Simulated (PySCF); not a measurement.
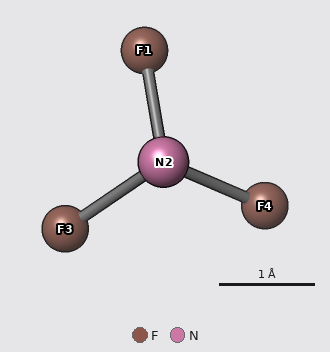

*The starting structure (ball-and-stick view, seen on its broad side; atoms are numbered from 1 in the order of the input).*

Bond lengths as drawn: F–N 1.31 to 1.37 Å.

## Geometry relaxation of NF₃ (charge +1)

NF₃, charge +1, multiplicity 2, computed with BP86/def2-SVP, UKS (PySCF 2.14.0).

The atoms were displaced at random from an optimised geometry. The geometry is that of the parent species in another charge or spin state. Figures and captions count atoms from 1; the log counts them from 0 in places.

## The input (input.py)
```python
import numpy
from pyscf import gto, dft, symm
from pyscf.hessian import thermo
from pyscf.geomopt.geometric_solver import kernel as optimise

mol = gto.M(
    atom=[
    ('F', (0.590801, 0.011026, 1.036275)),
    ('N', (0.352508, -0.045642, -0.253539)),
    ('F', (-0.627691, -0.996505, -0.274740)),
    ('F', (-0.320198, 1.089566, -0.477504)),
],
    basis='def2-svp',
    max_memory=1860,
    spin=1,
    verbose=3,
    charge=1,
)

myscf = dft.UKS(mol, xc='bp86')
myscf.conv_tol = 1e-10
myscf.grids.level = 4
myscf = myscf.newton()
converged, mol_eq = optimise(myscf, maxsteps=80)
print('converged:', converged)
print(mol_eq.tostring())

myscf.reset(mol_eq)
mol = mol_eq
myscf.kernel()
etot = myscf.e_tot
print(f'total energy: {etot:.8f} hartree')
hess = myscf.Hessian().kernel()
modes = thermo.harmonic_analysis(mol, hess)
print('frequencies (1/cm)', numpy.round(modes['freq_wavenumber'], 1))
symm.geom.TOLERANCE = 1e-3  # for the symmetry number
th = thermo.thermo(myscf, modes['freq_au'], 298.15, 101325)
thermo.dump_thermo(mol, th)
```

Run on 1 thread of Arm Neoverse V1, 112 GiB of memory available, shared host.

Launched with:
```bash
OMP_NUM_THREADS=1 python input.py
```

## Output
```
#|     Arguments passed to driver run_optimizer():      |#
customengine              <pyscf.geomopt.geometric_solver.PySCFEngine object>
maxiter                   80
----------------------------------------------------------
Custom engine selected.
Bonds will be generated from interatomic distances less than 1.20 times sum of covalent radii
12 internal coordinates being used (instead of 12 Cartesians)
Internal coordinate system (atoms numbered from 1):
Distance 1-2
Distance 2-3
Distance 2-4
Angle 1-2-3
Angle 1-2-4
Angle 3-2-4
Translation-X 1-4
Translation-Y 1-4
Translation-Z 1-4
Rotation-A 1-4
Rotation-B 1-4
Rotation-C 1-4
<class 'geometric.internal.Distance'> : 3
<class 'geometric.internal.Angle'> : 3
<class 'geometric.internal.TranslationX'> : 1
<class 'geometric.internal.TranslationY'> : 1
<class 'geometric.internal.TranslationZ'> : 1
<class 'geometric.internal.RotationA'> : 1
<class 'geometric.internal.RotationB'> : 1
<class 'geometric.internal.RotationC'> : 1
> ===== Optimization Info: ====
> Job type: Energy minimization
> Maximum number of optimization cycles: 80
> Initial / maximum trust radius (Angstrom): 0.100 / 0.300
> Convergence Criteria:
> Will converge when all 5 criteria are reached:
>  |Delta-E| < 1.00e-06
>  RMS-Grad  < 3.00e-04
>  Max-Grad  < 4.50e-04
>  RMS-Disp  < 1.20e-03
>  Max-Disp  < 1.80e-03
> === End Optimization Info ===

Geometry optimization cycle 1
Cartesian coordinates (Angstrom)
 Atom        New coordinates             dX        dY        dZ
   F   0.590801   0.011026   1.036275    0.000000  0.000000  0.000000
   N   0.352508  -0.045642  -0.253539    0.000000  0.000000  0.000000
   F  -0.627691  -0.996505  -0.274740    0.000000  0.000000  0.000000
   F  -0.320198   1.089566  -0.477504    0.000000  0.000000  0.000000

WARN: Mole.unit (angstrom) is changed to Bohr

WARN: HOMO -0.281487432741276 >= LUMO -0.281487432741276

converged SCF energy = -353.345202356131  <S^2> = 0.75200359  2S+1 = 2.0020026
--------------- SecondOrderUKS_Scanner gradients ---------------
         x                y                z
0 F    -0.0534893789     0.0020763979    -0.0050753679
1 N     0.1067809929    -0.0101274642    -0.0683903356
2 F    -0.0259380865     0.0145556739     0.0380171262
3 F    -0.0273372454    -0.0064995738     0.0354490859
----------------------------------------------
cycle 1: E = -353.345202356  dE = -353.345  norm(grad) = 0.153132
Step    0 : Gradient = 7.657e-02/1.272e-01 (rms/max) Energy = -353.3452023561
Hessian Eigenvalues: 5.00000e-02 5.00000e-02 5.00000e-02 ... 5.17944e-01 5.75586e-01 6.37433e-01

Geometry optimization cycle 2
Cartesian coordinates (Angstrom)
 Atom        New coordinates             dX        dY        dZ
   F   0.684191   0.010882   1.077497    0.093390 -0.000144  0.041222
   N   0.241978  -0.028515  -0.166296   -0.110530  0.017127  0.087243
   F  -0.630510  -1.058649  -0.339270   -0.002819 -0.062144 -0.064530
   F  -0.300323   1.134701  -0.541442    0.019875  0.045135 -0.063938
converged SCF energy = -353.374315472645  <S^2> = 0.75167405  2S+1 = 2.0016733
--------------- SecondOrderUKS_Scanner gradients ---------------
         x                y                z
0 F     0.0009594992     0.0004326312     0.0212691534
1 N     0.0408905872     0.0013488515    -0.0173018299
2 F    -0.0265555589    -0.0255746626     0.0000889272
3 F    -0.0152890204     0.0237915561    -0.0040515207
----------------------------------------------
cycle 2: E = -353.374315473  dE = -0.0291131  norm(grad) = 0.0678393
Step    1 : Displace = 1.062e-01/1.418e-01 (rms/max) Trust = 1.000e-01 (=) Grad = 3.392e-02/4.442e-02 (rms/max) E (change) = -353.3743154726 (-2.911e-02) Quality = 0.734
Hessian Eigenvalues: 5.00000e-02 5.00000e-02 5.00000e-02 ... 5.46820e-01 6.06896e-01 7.65788e-01

Geometry optimization cycle 3
Cartesian coordinates (Angstrom)
 Atom        New coordinates             dX        dY        dZ
   F   0.700111   0.008648   1.064318    0.015920 -0.002233 -0.013179
   N   0.186712  -0.022563  -0.130313   -0.055265  0.005952  0.035983
   F  -0.608084  -1.048615  -0.352105    0.022426  0.010034 -0.012835
   F  -0.283577   1.121063  -0.551647    0.016746 -0.013638 -0.010205
converged SCF energy = -353.378599500641  <S^2> = 0.75135423  2S+1 = 2.0013538
--------------- SecondOrderUKS_Scanner gradients ---------------
         x                y                z
0 F     0.0051408367    -0.0007902228     0.0032290937
1 N     0.0015481282     0.0055550993     0.0066064674
2 F    -0.0061042362    -0.0120508327    -0.0045042978
3 F    -0.0006088555     0.0072872547    -0.0053177856
----------------------------------------------
cycle 3: E = -353.378599501  dE = -0.00428403  norm(grad) = 0.0199727
Step    2 : Displace = 3.923e-02/6.622e-02 (rms/max) Trust = 1.000e-01 (=) Grad = 9.986e-03/1.424e-02 (rms/max) E (change) = -353.3785995006 (-4.284e-03) Quality = 1.070
Hessian Eigenvalues: 5.00000e-02 5.00000e-02 5.00000e-02 ... 5.61092e-01 6.25623e-01 7.68607e-01

Geometry optimization cycle 4
Cartesian coordinates (Angstrom)
 Atom        New coordinates             dX        dY        dZ
   F   0.690791   0.010305   1.059462   -0.009320  0.001657 -0.004856
   N   0.196383  -0.027803  -0.138989    0.009671 -0.005240 -0.008675
   F  -0.604920  -1.031619  -0.347900    0.003164  0.016996  0.004205
   F  -0.286135   1.107575  -0.542900   -0.002558 -0.013488  0.008747
converged SCF energy = -353.379086266616  <S^2> = 0.75130376  2S+1 = 2.0013033
--------------- SecondOrderUKS_Scanner gradients ---------------
         x                y                z
0 F    -0.0003050859     0.0002688509    -0.0016489691
1 N     0.0012626807     0.0013045772     0.0024421438
2 F    -0.0009296387     0.0000694511    -0.0008844706
3 F    -0.0000558727    -0.0016387506     0.0001125555
----------------------------------------------
cycle 4: E = -353.379086267  dE = -0.000486766  norm(grad) = 0.0040617
Step    3 : Displace = 1.491e-02/1.790e-02 (rms/max) Trust = 1.414e-01 (+) Grad = 2.031e-03/3.043e-03 (rms/max) E (change) = -353.3790862666 (-4.868e-04) Quality = 0.980
Hessian Eigenvalues: 4.99968e-02 5.00000e-02 5.00000e-02 ... 5.47496e-01 6.10468e-01 7.97630e-01

Geometry optimization cycle 5
Cartesian coordinates (Angstrom)
 Atom        New coordinates             dX        dY        dZ
   F   0.689339   0.008701   1.059083   -0.001452 -0.001604 -0.000379
   N   0.195901  -0.027735  -0.141253   -0.000482  0.000069 -0.002265
   F  -0.603119  -1.033285  -0.345984    0.001801 -0.001665  0.001916
   F  -0.284838   1.110604  -0.543057    0.001297  0.003029 -0.000157
converged SCF energy = -353.379100497655  <S^2> = 0.7513073  2S+1 = 2.0013069
--------------- SecondOrderUKS_Scanner gradients ---------------
         x                y                z
0 F    -0.0004105260    -0.0001036153    -0.0008268287
1 N     0.0005615050     0.0006980311     0.0007199532
2 F    -0.0002622324    -0.0003858098     0.0000460895
3 F     0.0000844095    -0.0002045748     0.0000847788
----------------------------------------------
cycle 5: E = -353.379100498  dE = -1.4231e-05  norm(grad) = 0.00156834
Step    4 : Displace = 2.726e-03/3.368e-03 (rms/max) Trust = 2.000e-01 (+) Grad = 7.842e-04/1.149e-03 (rms/max) E (change) = -353.3791004977 (-1.423e-05) Quality = 1.079
Hessian Eigenvalues: 4.98396e-02 5.00000e-02 5.00000e-02 ... 4.74585e-01 6.14200e-01 7.69807e-01

Geometry optimization cycle 6
Cartesian coordinates (Angstrom)
 Atom        New coordinates             dX        dY        dZ
   F   0.689813   0.008410   1.059402    0.000474 -0.000292  0.000319
   N   0.195992  -0.028101  -0.141745    0.000091 -0.000366 -0.000491
   F  -0.602735  -1.032976  -0.346712    0.000383  0.000309 -0.000728
   F  -0.284455   1.110754  -0.543331    0.000383  0.000150 -0.000275
converged SCF energy = -353.379102070239  <S^2> = 0.75130817  2S+1 = 2.0013077
--------------- SecondOrderUKS_Scanner gradients ---------------
         x                y                z
0 F    -0.0001438171    -0.0000434442    -0.0002701139
1 N     0.0001620715     0.0001794455     0.0002309150
2 F    -0.0000599823    -0.0001272134     0.0000479722
3 F     0.0000148360    -0.0000046660     0.0000151811
----------------------------------------------
cycle 6: E = -353.37910207  dE = -1.57258e-06  norm(grad) = 0.000479455
Step    5 : Displace = 4.184e-04/5.912e-04 (rms/max) Trust = 2.828e-01 (+) Grad = 2.397e-04/3.343e-04 (rms/max) E (change) = -353.3791020702 (-1.573e-06) Quality = 1.320
Hessian Eigenvalues: 4.75219e-02 5.00000e-02 5.00000e-02 ... 3.96117e-01 5.87218e-01 7.55339e-01

Geometry optimization cycle 7
Cartesian coordinates (Angstrom)
 Atom        New coordinates             dX        dY        dZ
   F   0.690271   0.008078   1.059417    0.000458 -0.000331  0.000016
   N   0.196376  -0.028328  -0.142183    0.000384 -0.000227 -0.000438
   F  -0.602404  -1.032697  -0.347639    0.000331  0.000279 -0.000927
   F  -0.283859   1.110763  -0.543550    0.000596  0.000009 -0.000219
converged SCF energy = -353.379102237343  <S^2> = 0.75130859  2S+1 = 2.0013082
--------------- SecondOrderUKS_Scanner gradients ---------------
         x                y                z
0 F    -0.0000015404     0.0000088401     0.0000049588
1 N    -0.0000062662    -0.0000408688     0.0000097887
2 F     0.0000019256     0.0000087967     0.0000135114
3 F    -0.0000211630     0.0000273656    -0.0000043859
----------------------------------------------
cycle 7: E = -353.379102237  dE = -1.67104e-07  norm(grad) = 5.82244e-05
```

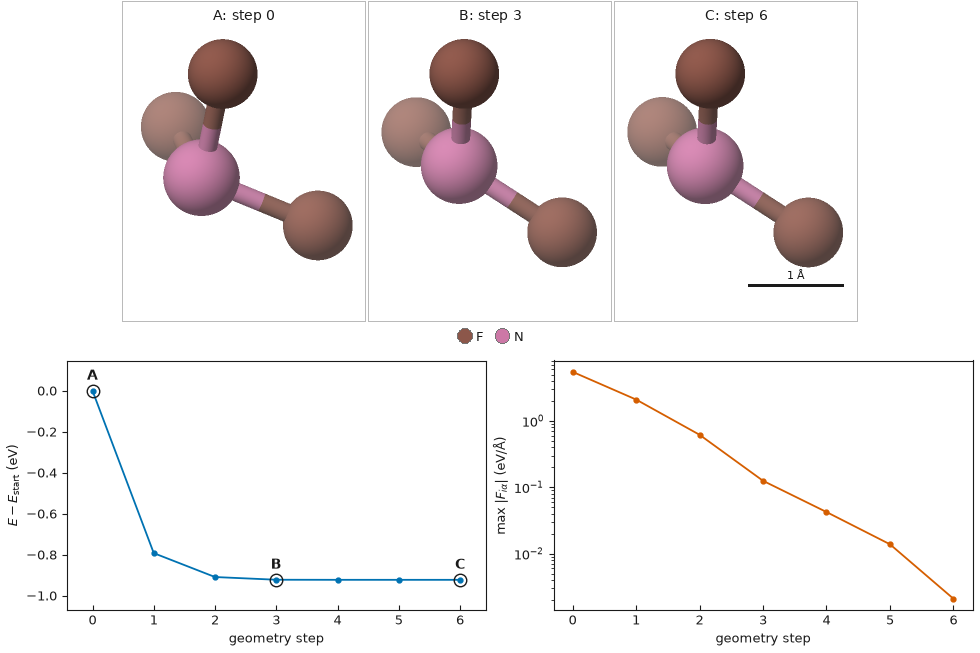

*Frames of the relaxation (ball-and-stick view, seen at a tilt) above the curves, on which the letters mark them (steps are counted from 0).*

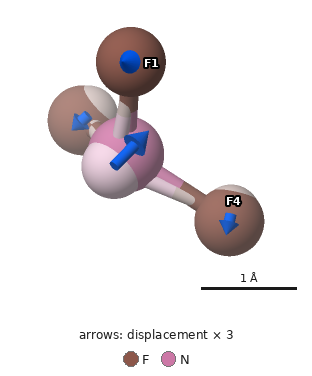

*Start (faint) and end (solid) with the displacements as blue arrows, magnified 3 times (ball-and-stick view, seen at a tilt). The two geometries are laid on each other by the best rigid fit.*

Over 6 geometry steps the energy falls by 0.922 eV. The largest force component goes from 5.5 to 0.0021 eV/Å. The largest move after the best rigid fit is that of N2, 0.19 Å. By element the largest moves are N 0.19 Å, F 0.10 Å. Among the contacts that change: N2–F3 1.366 → 1.300 Å, N2–F4 1.338 → 1.300 Å, F1–N2 1.313 → 1.300 Å. Among the angles that change: F1–N2–F3 100.1° → 113.7°, F1–N2–F4 102.7° → 113.7°. (Atoms are counted from 1 in the order of the input.)

```
Step    6 : Displace = 2.514e-04/3.635e-04 (rms/max) Trust = 3.000e-01 (+) Grad = 2.911e-05/4.249e-05 (rms/max) E (change) = -353.3791022373 (-1.671e-07) Quality = 0.770
Hessian Eigenvalues: 4.75219e-02 5.00000e-02 5.00000e-02 ... 3.96117e-01 5.87218e-01 7.55339e-01
Converged! =D

converged: True
F           0.69027081        0.00807830        1.05941742
N           0.19637565       -0.02832797       -0.14218289
F          -0.60240436       -1.03269683       -0.34763921
F          -0.28385887        1.11076333       -0.54354974

WARN: HOMO -0.211334664631181 >= LUMO -0.211334664631179

converged SCF energy = -353.37910223734  <S^2> = 0.75130855  2S+1 = 2.0013081
total energy: -353.37910224 hartree
frequencies (1/cm) [ 508.2  508.3  648.   943.2 1172.8 1172.9]
temperature 298.1500 [K]
pressure 101325.00 [Pa]
Rotational constants [GHz] 10.93466 10.93380 5.61891
Symmetry number 1
Zero-point energy (ZPE) 0.01128 [Eh]   29627.468 [J/mol]
                           tot       elec      trans        rot        vib
Entropy [J/mol/K]       274.553      5.763    161.909     99.099      7.782
Cv [J/mol/K]             42.875      0.000     12.472     12.472     17.932
Cp [J/mol/K]             51.189      0.000     20.786     12.472     17.932
Internal energy [J/mol]                      3718.434   3718.434  31346.562
Internal energy [Eh]   -353.36433  -353.37910
Enthalpy [J/mol]                             6197.391   3718.434  31346.562
Enthalpy [Eh]          -353.36339
Gibbs free energy [J/mol]                  -42075.787 -25827.900  29026.468
Gibbs free energy [Eh] -353.39456
```

## Trajectory as extended XYZ (Å, eV, eV/Å), 7 frames, from step=0 to step=6
```
4
Properties=species:S:1:pos:R:3:forces:R:3 step=0 energy=-9615.01278
F     0.5908    0.0110    1.0363    2.7505  -0.1068   0.2610
N     0.3525   -0.0456   -0.2535   -5.4909   0.5208   3.5168
F    -0.6277   -0.9965   -0.2747    1.3338  -0.7485  -1.9549
F    -0.3202    1.0896   -0.4775    1.4057   0.3342  -1.8229
4
Properties=species:S:1:pos:R:3:forces:R:3 step=1 energy=-9615.80499
F     0.6842    0.0109    1.0775   -0.0493  -0.0222  -1.0937
N     0.2420   -0.0285   -0.1663   -2.1027  -0.0694   0.8897
F    -0.6305   -1.0586   -0.3393    1.3655   1.3151  -0.0046
F    -0.3003    1.1347   -0.5414    0.7862  -1.2234   0.2083
4
Properties=species:S:1:pos:R:3:forces:R:3 step=2 energy=-9615.92156
F     0.7001    0.0086    1.0643   -0.2644   0.0406  -0.1660
N     0.1867   -0.0226   -0.1303   -0.0796  -0.2857  -0.3397
F    -0.6081   -1.0486   -0.3521    0.3139   0.6197   0.2316
F    -0.2836    1.1211   -0.5516    0.0313  -0.3747   0.2735
4
Properties=species:S:1:pos:R:3:forces:R:3 step=3 energy=-9615.93481
F     0.6908    0.0103    1.0595    0.0157  -0.0138   0.0848
N     0.1964   -0.0278   -0.1390   -0.0649  -0.0671  -0.1256
F    -0.6049   -1.0316   -0.3479    0.0478  -0.0036   0.0455
F    -0.2861    1.1076   -0.5429    0.0029   0.0843  -0.0058
4
Properties=species:S:1:pos:R:3:forces:R:3 step=4 energy=-9615.93519
F     0.6893    0.0087    1.0591    0.0211   0.0053   0.0425
N     0.1959   -0.0277   -0.1413   -0.0289  -0.0359  -0.0370
F    -0.6031   -1.0333   -0.3460    0.0135   0.0198  -0.0024
F    -0.2848    1.1106   -0.5431   -0.0043   0.0105  -0.0044
4
Properties=species:S:1:pos:R:3:forces:R:3 step=5 energy=-9615.93524
F     0.6898    0.0084    1.0594    0.0074   0.0022   0.0139
N     0.1960   -0.0281   -0.1417   -0.0083  -0.0092  -0.0119
F    -0.6027   -1.0330   -0.3467    0.0031   0.0065  -0.0025
F    -0.2845    1.1108   -0.5433   -0.0008   0.0002  -0.0008
4
Properties=species:S:1:pos:R:3:forces:R:3 step=6 energy=-9615.93524
F     0.6903    0.0081    1.0594    0.0001  -0.0005  -0.0003
N     0.1964   -0.0283   -0.1422    0.0003   0.0021  -0.0005
F    -0.6024   -1.0327   -0.3476   -0.0001  -0.0005  -0.0007
F    -0.2839    1.1108   -0.5435    0.0011  -0.0014   0.0002
```

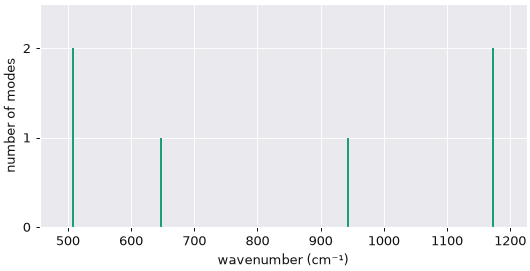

*Harmonic vibrational wavenumbers from the force constants; neighbouring modes closer than 3 cm⁻¹ are counted in one stick.*

6 modes from 508 to 1173 cm⁻¹, none imaginary.

## Summary

```tsv
quantity	value
outcome	converged
total energy	−353.379102 hartree
basis functions	56
⟨S²⟩	0.751
zero-point energy	0.011285 hartree
wavenumbers, lowest and highest	508 and 1173 cm⁻¹
wall time	4.2 min
peak memory	0.97 GiB
```

Further notes kept with the run: dipole of an ion depends on the origin; symmetry number missed.
